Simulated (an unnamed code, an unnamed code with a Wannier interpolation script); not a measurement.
**Settings in Wannier-interpolated G0W0: P (puckered monolayer)**

Aim: vary the Wannier model and the GW settings for P (puckered monolayer) and see what the interpolated bands lose.

Program: the unnamed code. Level of theory: maximally localised Wannier functions, PBEsol, plane waves, PAW. Results are calculated unless marked as measured.

**1. Starting point**

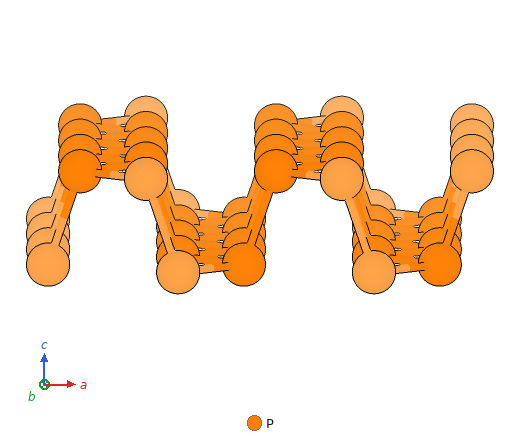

Start, viewed nearly edge on; phosphorus orange. 2×3×1 cells are drawn. Some periodic images of atoms are drawn too.

The cell holds 4 atoms: 4 P. Its edges and angles: a = 4.415 Å, b = 3.293 Å, c = 27.400 Å, α = 90.0°, β = 90.0°, γ = 90.0°. Vacuum lies along c.

The structure was relaxed with PBEsol. The structure was generated from a model, not taken from a measurement. The runs that relaxed it are not among those shown. The default PAW set here is soft_2. Its files were made with PBE. The Coulomb interaction is cut off across the vacuum.

**2. Wannier model on 20×24×1**

input.yaml reads:

```yaml
crystal:
  lattice:
    - [4.4152197217, 0.0, 0.0]
    - [0.0, 3.2926992433, 0.0]
    - [0.0, 0.0, 27.4]
  atoms:
    - { symbol: P, position: [0.0820515659, 0.0, 0.5386106239] }
    - { symbol: P, position: [0.4179484341, 0.5, 0.5386106239] }
    - { symbol: P, position: [0.5820515659, 0.5, 0.4613893761] }
    - { symbol: P, position: [0.9179484341, 0.0, 0.4613893761] }
  periodic: [true, true, false]
kpoints:
  mp_grid: { grid: [10, 12, 1] }
hamiltonian:
  xc: pbesol
scf:
  occupations: { method: fixed }
  n_extra_bands: 195
output:
  wannier:
    kmesh: [20, 24, 1]
    projections: [{ species: P, l: s, shell: 3 }, { species: P, l: p, shell: 3 }]
    minimise: true
    write_hr: true
    seedname: w
    conv_tol: 1.0e-07
    max_iter: 4000
    disentanglement:
      window: [-20.35, 1.76]
      frozen_window: [-20.35, -1.54]
      conv_tol: 1.0e-08
```

Command:

```
$ dft run input.yaml --threads 3 --pin off --max-ram 92160MiB --backend cuda --events-out ev --progress --plain --runs-dir out --devices 1 --max-vram 13GiB  # rebuilt from the run's record
```

Numbers of over 12 decimals in the logs are rounded to 6 here.

The log of the run:

```text
scf.n_extra_bands = 195 over 10 filled bands (N_el = 20.0): the run solves 205 bands
GPUs: using 1 of 1 available (devices: 1).
Engine: dft, x86_64-unknown-linux-gnu
Pseudopotentials: kind: paw
Pseudopotential: P, paw, valence charge 5, recommended cutoff 420 eV (normal), P.paw
Functional definition: PBEsol
  exchange = pbesol_x
  correlation = pbesol_c
device memory: the entry about to start is reckoned to put 7.9 GiB on a device that reports 64.9 GiB free (of which the cap on the GPU budget leaves the run 13.0 GiB)
GPU FFT provider: cuFFT
GPU libraries: cuBLAS 13.8.2, cuFFT 12.4.0, cuSOLVER 12.3.4
Crystal: 4 atoms, lattice volume = 398.341 Å³
Basis set: ecut = 420 eV, 7839 PW (Γ)
Bands: 205, of which v1, the nominal top of the filled ones, is band 10 counted from 1 (9 counted from 0)
Symmetry: 8 space group operations
Space group: Pmna (ITA 53), of the structure as read, at distance tolerance 7.4e-5 Å
k-points: 42 of 120
Non-local potential: P, projectors of the file, l = 0: 2, l = 1: 2, l = 2: 2
PAW form: soft (Blöchl's): semilocal exchange-correlation on the pseudo side does not see the compensation charge
PAW frozen core: P, regenerated for the run's functional, and the local potential with it (the file was generated under x = pbe(κ = 0.804, μ = 0.219515), c = pbe(β = 0.066725))
PAW one-centre angular grid: P, 110 points (default); XC on 64 Gauss nodes
Initial density: superposition of atomic densities (neutral atoms: chi_scale 0, normalization atom), corrected by the library's trained network
Initial wavefunctions: pseudopotential atomic-orbital guess
GPU buffer pool allocated for 138240 grid points (all kernels)
GPU transforms: local potential and band sums: pruned to the plane-wave sphere, on 30×24×192
Functional: x = pbesol(κ = 0.804, μ = 0.123457), c = pbesol(β = 0.046)
SCF iter   1: F=—  HF=-2959.931915 eV  |F-HF|=—  |Δ(HF+E_count)|=         —  Δρ=1.58e-3  dr2=1.17e-2  ethr=1.77e-3  ⟨swp⟩=5.9  Hψ=31751  notcnv=0  defer=8102
preconditioner: auto → Resta (q_TF=auto, 1.657 Å⁻¹)  ε∞=1.1  [insulator: Δε(μ)=0.676 eV  Ē_g=30.855 eV  n_scr=28 (ndim 8)  ℏωp=8.3 eV  f_vac=0.756  ε∞_Penn≈1.1  vacuum switching on, ρ_ref=6.9e-2 e/Å³]
SCF iter   2: F=—  HF=-2959.930202 eV  |F-HF|=—  |Δ(HF+E_count)|=   1.71e-3  Δρ=6.42e-4  dr2=1.49e-3  ethr=5.87e-5  ⟨swp⟩=2.9  Hψ=10291  notcnv=0  defer=8105
SCF iter   3: F=—  HF=-2959.930253 eV  |F-HF|=—  |Δ(HF+E_count)|=   5.07e-5  Δρ=2.33e-4  dr2=3.96e-4  ethr=7.45e-6  ⟨swp⟩=2.8  Hψ=1234  notcnv=0  defer=8106
SCF iter   4: F=—  HF=-2959.930216 eV  |F-HF|=—  |Δ(HF+E_count)|=   3.64e-5  Δρ=9.23e-5  dr2=3.27e-5  ethr=1.98e-6  ⟨swp⟩=2.6  Hψ=1070  notcnv=0  defer=8105
SCF iter   5: F=—  HF=-2959.930314 eV  |F-HF|=—  |Δ(HF+E_count)|=   9.75e-5  Δρ=3.05e-5  dr2=1.63e-6  ethr=1.63e-7  ⟨swp⟩=3.0  Hψ=1236  notcnv=0  defer=8057
SCF iter   6: F=-2959.930318 eV  HF=-2959.930318 eV  |F-HF|=6.72e-8  |Δ(HF+E_count)|=   4.75e-6  Δρ=3.86e-6  dr2=4.76e-8  ethr=5.00e-10  ⟨swp⟩=26.6  Hψ=140132  notcnv=0
SCF 1 converged in 6 iterations: F = -2959.930318 eV  dr2 = 4.76e-8
[...]
device memory: the entry about to start is reckoned to put 6.9 GiB (of the 8.0 GiB reckoned in all, the device holds 1.1 GiB already) on a device that reports 52.6 GiB free (of which the cap on the GPU budget leaves the run 12.0 GiB)
NSCF: frozen V_eff on 42 k-points
[...]
device memory: the entry about to start is reckoned to put 9.1 GiB on a device that reports 53.4 GiB free (of which the cap on the GPU budget leaves the run 13.0 GiB)
NSCF: frozen V_eff on 145 k-points
the Wannier pass solved 145 of the 480 points of its mesh, and has the states at the others by symmetry: states obtained by the crystal's operations at points that were solved too leave a residual of 4.64e-13 eV (read by the count's bands and the next), within 1.67e-5 eV
SCF converged after 6 iterations
Free energy (F): -2959.930318 eV
Harris-Foulkes:  -2959.930318 eV  (|F-HF|=6.72e-8)
Internal energy: -2959.930318 eV  (E = F + TS)
E sigma→0 (E₀):  -2959.930318 eV
Fermi energy:    -4.932178 eV
--- Per-component energies (eV) ---
  E_band       = -223.788072
  E_kinetic    = 280.150806
  E_local      = -13863.038137  (includes V_loc(G=0)·N_el)
  E_nonlocal   = 136.501335
  E_hartree    = 6747.236591
  E_xc         = -242.921027
  E_vxc        = -241.259024  (∫ρ·V_xc dr)
  E_paw        = -2216.503699  (= ΣΔE_a)
  E_vpaw       = -30.609212  (= ΣTr[D̂ρ^β])
  E_aug_tail   = 0.000012  (compensation charges beyond the density's cutoff)
  E_ewald      = 6198.459417
  E_core_change = 0.184384  (= ΣΔE_core)
  E_smearing   = -0.000000  (= −TS)
  E_closure    = 0.000000  (closes the sum)
  Σ components = -2959.930318   (vs F -2959.930318, Δ=0.00e0)
--- Band table (eV; the first three rows and the last of 42) ---
  k-point 0: bands = [... 6 lower, -8.4731, -6.8571, -6.7318, -4.9322, -4.2408, -3.5043, -2.2911, -1.4988 (-1.4988°), ... 191 higher]
  k-point 1: bands = [... 6 lower, -8.9385, -7.1987, -6.8125, -4.9333, -4.1602, -2.8199, -1.9957, -1.6266 (-1.6265°), ... 191 higher]
  k-point 2: bands = [... 6 lower, -9.4423, -7.8097, -6.7069, -5.0690, -3.9201, -2.9550, -1.2112 (-1.2112°), -0.8033 (-0.8033°), ... 191 higher]
  k-point 41: bands = [... 6 lower, -9.8811, -9.8811, -6.2591, -6.2591, -2.5866, -2.5866, -0.6731, -0.6731, ... 191 higher]
  ° read free of the cell's end (the report's vacuum.weakly_bound_levels)
```

It took 72 s on 1 × NVIDIA H100 80GB HBM3 (shared by 6 runs) with 3 threads of AMD EPYC 7R13 (Zen 3), shared host; peak memory 2.8 GiB.

In the SCF lines HF is the Harris–Foulkes energy and dr2 the Hartree energy of the density residual, in eV; the loop may stop once dr2 is under the threshold and the program's other checks hold. Hψ counts applications of the Hamiltonian.

The run ended with an error after its SCF cycle had converged; no result of it is taken.

**3. Wannier model on 20×24×1**

Localised functions give a small Hamiltonian that interpolates between mesh points at no cost.

input.yaml, as its differences from that of step 2:

```diff
@@ -28,3 +28,3 @@
     disentanglement:
-      window: [-20.35, 1.76]
+      window: [-20.35, 3.48]
       frozen_window: [-20.35, -1.54]
```

The log of the run:

```text
[...]
GPUs: using 1 of 1 available (devices: 1).
[...]
GPU FFT provider: cuFFT
GPU libraries: cuBLAS 13.8.2, cuFFT 12.4.0, cuSOLVER 12.3.4
Crystal: 4 atoms, lattice volume = 398.341 Å³
Basis set: ecut = 420 eV, 7839 PW (Γ)
Bands: 205, of which v1, the nominal top of the filled ones, is band 10 counted from 1 (9 counted from 0)
Symmetry: 8 space group operations
[...]
k-points: 42 of 120
[...]
GPU buffer pool allocated for 138240 grid points (all kernels)
[...]
SCF iter   1: F=—  HF=-2959.931915 eV  |F-HF|=—  |Δ(HF+E_count)|=         —  Δρ=1.58e-3  dr2=1.17e-2  ethr=1.77e-3  ⟨swp⟩=5.9  Hψ=31751  notcnv=0  defer=8102
[...]
SCF iter   6: F=-2959.930318 eV  HF=-2959.930318 eV  |F-HF|=6.72e-8  |Δ(HF+E_count)|=   4.75e-6  Δρ=3.86e-6  dr2=4.76e-8  ethr=5.00e-10  ⟨swp⟩=26.6  Hψ=140132  notcnv=0
SCF 1 converged in 6 iterations: F = -2959.930318 eV  dr2 = 4.76e-8
[...]
NSCF: frozen V_eff on 42 k-points
[...]
SCF converged after 6 iterations
Free energy (F): -2959.930318 eV
[...]
Internal energy: -2959.930318 eV  (E = F + TS)
E sigma→0 (E₀):  -2959.930318 eV
Fermi energy:    -4.932178 eV
[...]
--- Band table (eV; the first three rows and the last of 42) ---
  k-point 0: bands = [... 6 lower, -8.4731, -6.8571, -6.7318, -4.9322, -4.2408, -3.5043, -2.2911, -1.4988 (-1.4988°), ... 191 higher]
  k-point 1: bands = [... 6 lower, -8.9385, -7.1987, -6.8125, -4.9333, -4.1602, -2.8199, -1.9957, -1.6266 (-1.6265°), ... 191 higher]
  k-point 2: bands = [... 6 lower, -9.4423, -7.8097, -6.7069, -5.0690, -3.9201, -2.9550, -1.2112 (-1.2112°), -0.8033 (-0.8033°), ... 191 higher]
  k-point 41: bands = [... 6 lower, -9.8811, -9.8811, -6.2591, -6.2591, -2.5866, -2.5866, -0.6731, -0.6731, ... 191 higher]
  ° read free of the cell's end (the report's vacuum.weakly_bound_levels)
Wannier search: line search 1 of at most 4000: gauge-dependent spread (as the search counts it) 9.9565262 Å², largest recent change 2.9e0 Å² and fall left 1.5e-3 Å² against conv_tol 1.0e-7 Å², 0 stops escaped
```

Wall time 77 s (1 × NVIDIA H100 80GB HBM3 (shared by 6 runs) with 3 threads); peak memory 2.8 GiB; 2.9 min of CPU time.

This step gave:

- gauge-invariant spread: 31.90 Å²
- diagonal spread: 0.1622 Å²
- off-diagonal spread: 4.475 Å²
- total spread: 36.53 Å²
- least projectability: 0.5154
- localisation steps: 32
- disentanglement steps: 493
- r.m.s. interpolation error: 2.55e-4 eV
- r.m.s. error near the gap: 3.61e-4 eV

Near the gap the model misses directly solved bands by 0.4 meV r.m.s. and by 4 meV at most in the window tested. This tests the starting bands, not the corrections carried with them.

Frozen up to 3.38 eV; above it the model need not follow the bands. Electronic bands along the path, in eV, zero at the valence-band top; v1 is the highest filled band, c1 the lowest empty one:

```
point     v4     v3     v2     v1    c1    c2    c3    c4
    Γ  -3.55  -1.93  -1.81  -0.01  0.69  1.42  2.63  3.43
    X  -2.62  -2.62  -1.06  -1.06  2.02  2.02  3.41  3.41
    S  -4.96  -4.96  -1.33  -1.33  2.34  2.34  4.25  4.25
    Y  -2.77  -2.77  -2.08  -2.08  1.21  1.21  1.84  1.84
    Γ  -3.55  -1.93  -1.81  -0.01  0.69  1.42  2.63  3.43
```

The same for Kohn-Sham, solved directly:

```
point     v4     v3     v2     v1    c1    c2    c3    c4
    Γ  -3.55  -1.93  -1.81  -0.01  0.68  1.42  2.63  3.43
    X  -2.62  -2.62  -1.06  -1.06  2.02  2.02  3.41  3.41
    S  -4.96  -4.96  -1.33  -1.33  2.34  2.34  4.25  4.25
    Y  -2.77  -2.77  -2.08  -2.08  1.21  1.21  1.84  1.84
    Γ  -3.55  -1.93  -1.81  -0.01  0.68  1.42  2.63  3.43
```

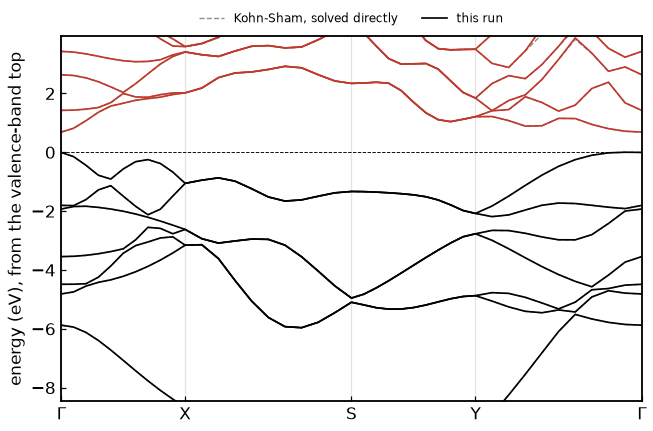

Electronic bands along the path; lines of filled and empty bands in two colours; dashed: Kohn-Sham, solved directly.

**4. Wannier model on 10×12×1**

input.yaml, as its differences from that of step 3:

```diff
@@ -20,3 +20,3 @@
   wannier:
-    kmesh: [20, 24, 1]
+    kmesh: [10, 12, 1]
     projections: [{ species: P, l: s, shell: 3 }, { species: P, l: p, shell: 3 }]
```

The log of the run:

```text
[...]
GPUs: using 1 of 1 available (devices: 1).
[...]
GPU FFT provider: cuFFT
GPU libraries: cuBLAS 13.8.2, cuFFT 12.4.0, cuSOLVER 12.3.4
Crystal: 4 atoms, lattice volume = 398.341 Å³
Basis set: ecut = 420 eV, 7839 PW (Γ)
Bands: 205, of which v1, the nominal top of the filled ones, is band 10 counted from 1 (9 counted from 0)
Symmetry: 8 space group operations
[...]
k-points: 42 of 120
[...]
GPU buffer pool allocated for 138240 grid points (all kernels)
[...]
SCF iter   1: F=—  HF=-2959.931915 eV  |F-HF|=—  |Δ(HF+E_count)|=         —  Δρ=1.58e-3  dr2=1.17e-2  ethr=1.77e-3  ⟨swp⟩=5.9  Hψ=31751  notcnv=0  defer=8102
[...]
SCF iter   6: F=-2959.930318 eV  HF=-2959.930318 eV  |F-HF|=6.72e-8  |Δ(HF+E_count)|=   4.75e-6  Δρ=3.86e-6  dr2=4.76e-8  ethr=5.00e-10  ⟨swp⟩=26.6  Hψ=140132  notcnv=0
SCF 1 converged in 6 iterations: F = -2959.930318 eV  dr2 = 4.76e-8
[...]
SCF converged after 6 iterations
Free energy (F): -2959.930318 eV
[...]
Internal energy: -2959.930318 eV  (E = F + TS)
E sigma→0 (E₀):  -2959.930318 eV
Fermi energy:    -4.932178 eV
[...]
--- Band table (eV; the first three rows and the last of 42) ---
  k-point 0: bands = [... 6 lower, -8.4731, -6.8571, -6.7318, -4.9322, -4.2408, -3.5043, -2.2911, -1.4988 (-1.4988°), ... 191 higher]
  k-point 1: bands = [... 6 lower, -8.9385, -7.1987, -6.8125, -4.9333, -4.1602, -2.8199, -1.9957, -1.6266 (-1.6265°), ... 191 higher]
  k-point 2: bands = [... 6 lower, -9.4423, -7.8097, -6.7069, -5.0690, -3.9201, -2.9550, -1.2112 (-1.2112°), -0.8033 (-0.8033°), ... 191 higher]
  k-point 41: bands = [... 6 lower, -9.8811, -9.8811, -6.2591, -6.2591, -2.5866, -2.5866, -0.6731, -0.6731, ... 191 higher]
  ° read free of the cell's end (the report's vacuum.weakly_bound_levels)
[...]
```

Wall time 32 s (1 × NVIDIA H100 80GB HBM3 (shared by 6 runs) with 3 threads); peak memory 1.5 GiB; 65 s of CPU time.

This step gave:

```
gauge-invariant spread     : 30.01 Å²
diagonal spread            : 0.1545 Å²
off-diagonal spread        : 4.738 Å²
total spread               : 34.90 Å²
least projectability       : 0.5596
localisation steps         : 33
disentanglement steps      : 168
r.m.s. interpolation error : 0.002805 eV
r.m.s. error near the gap  : 0.004171 eV
```

Near the gap the model misses directly solved bands by 4.2 meV r.m.s. and by 37 meV at most in the window tested. This tests the starting bands, not the corrections carried with them.

Frozen up to 3.38 eV; above it the model need not follow the bands. The electronic bands at the labelled points (eV, zero at the valence-band top; v1 is the highest filled band, c1 the lowest empty one):

(Unchanged from step 3.)

The same for Kohn-Sham, solved directly:

(Unchanged from step 3.)

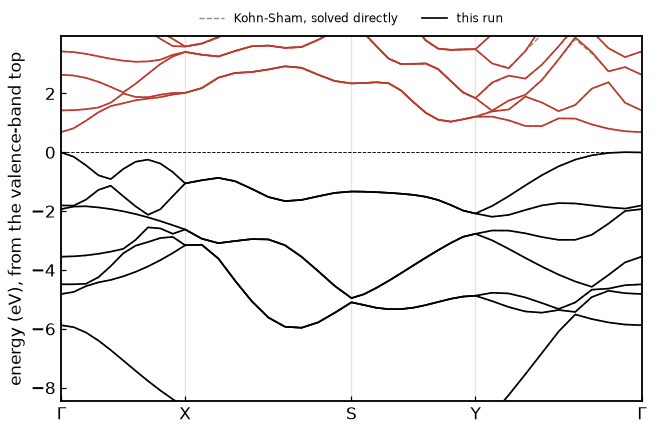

Electronic bands along the path; lines of filled and empty bands in two colours; dashed: Kohn-Sham, solved directly.

**5. A faulty Wannier input**

input.yaml, as its differences from that of step 4:

```diff
@@ -27,5 +27,2 @@
     max_iter: 4000
-    disentanglement:
-      window: [-20.35, 3.48]
-      frozen_window: [-20.35, -1.54]
-      conv_tol: 1.0e-08
+    disentanglement: { window: [-20.35, 3.48] }
```

The log of the run:

```text
[...]
GPUs: using 1 of 1 available (devices: 1).
[...]
GPU FFT provider: cuFFT
GPU libraries: cuBLAS 13.8.2, cuFFT 12.4.0, cuSOLVER 12.3.4
Crystal: 4 atoms, lattice volume = 398.341 Å³
Basis set: ecut = 420 eV, 7839 PW (Γ)
Bands: 205, of which v1, the nominal top of the filled ones, is band 10 counted from 1 (9 counted from 0)
Symmetry: 8 space group operations
[...]
k-points: 42 of 120
[...]
GPU buffer pool allocated for 138240 grid points (all kernels)
[...]
SCF iter   1: F=—  HF=-2959.931915 eV  |F-HF|=—  |Δ(HF+E_count)|=         —  Δρ=1.58e-3  dr2=1.17e-2  ethr=1.77e-3  ⟨swp⟩=5.9  Hψ=31751  notcnv=0  defer=8102
[...]
SCF iter   6: F=-2959.930318 eV  HF=-2959.930318 eV  |F-HF|=6.72e-8  |Δ(HF+E_count)|=   4.75e-6  Δρ=3.86e-6  dr2=4.76e-8  ethr=5.00e-10  ⟨swp⟩=26.6  Hψ=140132  notcnv=0
SCF 1 converged in 6 iterations: F = -2959.930318 eV  dr2 = 4.76e-8
[...]
SCF converged after 6 iterations
Free energy (F): -2959.930318 eV
[...]
Internal energy: -2959.930318 eV  (E = F + TS)
E sigma→0 (E₀):  -2959.930318 eV
Fermi energy:    -4.932178 eV
[...]
--- Band table (eV; the first three rows and the last of 42) ---
  k-point 0: bands = [... 6 lower, -8.4731, -6.8571, -6.7318, -4.9322, -4.2408, -3.5043, -2.2911, -1.4988 (-1.4988°), ... 191 higher]
  k-point 1: bands = [... 6 lower, -8.9385, -7.1987, -6.8125, -4.9333, -4.1602, -2.8199, -1.9957, -1.6266 (-1.6265°), ... 191 higher]
  k-point 2: bands = [... 6 lower, -9.4423, -7.8097, -6.7069, -5.0690, -3.9201, -2.9550, -1.2112 (-1.2112°), -0.8033 (-0.8033°), ... 191 higher]
  k-point 41: bands = [... 6 lower, -9.8811, -9.8811, -6.2591, -6.2591, -2.5866, -2.5866, -0.6731, -0.6731, ... 191 higher]
  ° read free of the cell's end (the report's vacuum.weakly_bound_levels)
[...]
```

Wall time 52 s (1 × NVIDIA H100 80GB HBM3 (shared by 6 runs) with 3 threads); peak memory 1.5 GiB.

Numbers from this step:

| Item | Value |
| --- | --- |
| gauge-invariant spread | 26.49 Å² |
| diagonal spread | 0.08738 Å² |
| off-diagonal spread | 3.862 Å² |
| total spread | 30.44 Å² |
| least projectability | 0.6010 |
| localisation steps | 32 |
| disentanglement steps | 481 |
| r.m.s. interpolation error | 0.08521 eV |
| r.m.s. error near the gap | 0.1321 eV |

(Continued in part 2 of 2.)

[Paths, hosts, dates, memory and timing lines, banners, echoed tables and standing remarks are left out of the program output.]

[Logs are printed without paths, hosts, clocks, repeated set-up lines and the standing remarks that a program may print on its own settings, such as how far it seeks lower states.]

[Runs of the session that timed out or met a known fault of the program may be left out.]

[Hosts, paths, dates, database ids (printed as entryN), source tags and the programs' standing remarks are cut or masked in the printed files.]
